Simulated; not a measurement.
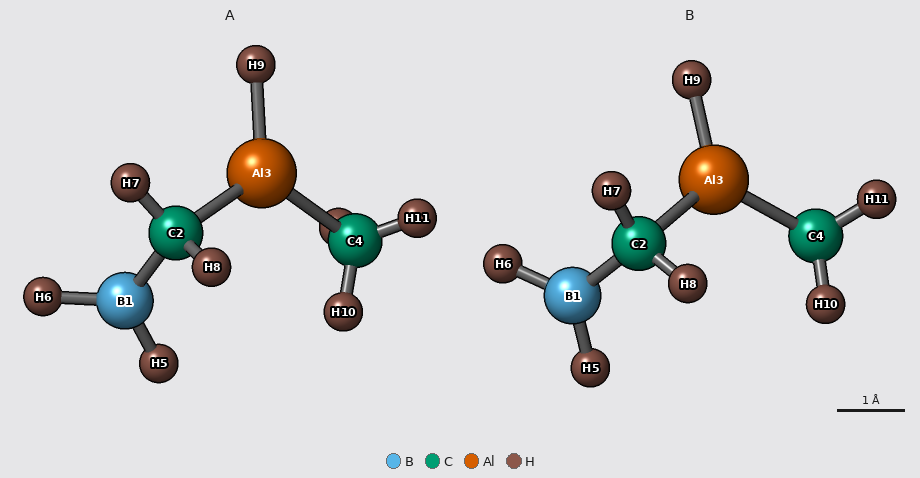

Two geometries of C2H8AlB, drawn at one scale. One is the start of a relaxation, the other its converged end. A ball-and-stick model, seen from a free direction.

All numbers below come from RKS BHLYP/def2-SVP. Settings: no spin polarisation; force threshold 0.015 eV/Å; at most 40 steps.

> Which one is relaxed?

Structure B is the relaxed one. The run was meant to prepare an end point of a later path (torsion) calculation, from a guessed geometry; whether the relaxed structure still is that end point isn't judged here. The energy falls by 0.469 eV in 17 accepted moves (19 points after the start). The largest force component goes from 4.1 to 0.0033 eV/Å. The line search rejected the trial steps at points 5, 16 of the run, counted from 0. The atom that moves furthest after the best rigid fit is an H atom (0.53 Å). By element the largest moves are H 0.53 Å, Al 0.21 Å, B 0.21 Å, C 0.17 Å. Among the contacts that change: Al–C 2.038 → 1.949 Å, Al–H 1.660 → 1.578 Å, C–H 1.030 → 1.097 Å, B–H 1.244 → 1.204 Å. Bond angles that change, for instance: Al–C–H 106.0° → 113.4°, H–C–H 114.8° → 107.9°, H–C–H 112.4° → 106.0°. Among other motions, groups turn about B–C by about 30°, Al–C by about 25°.

The BHLYP/def2-SVP relaxation behind this (12 atoms in its input) needed 57 s on 2 threads of Intel Xeon at 2.8 GHz (Skylake/Cascade Lake), with a peak memory of 0.22 GiB. Command: `dft run input.yaml --threads 2 --pin off --max-ram 3072MiB --backend cpu --events-out ev --progress --plain --runs-dir out`. The host was shared with other jobs. The program was a development build.
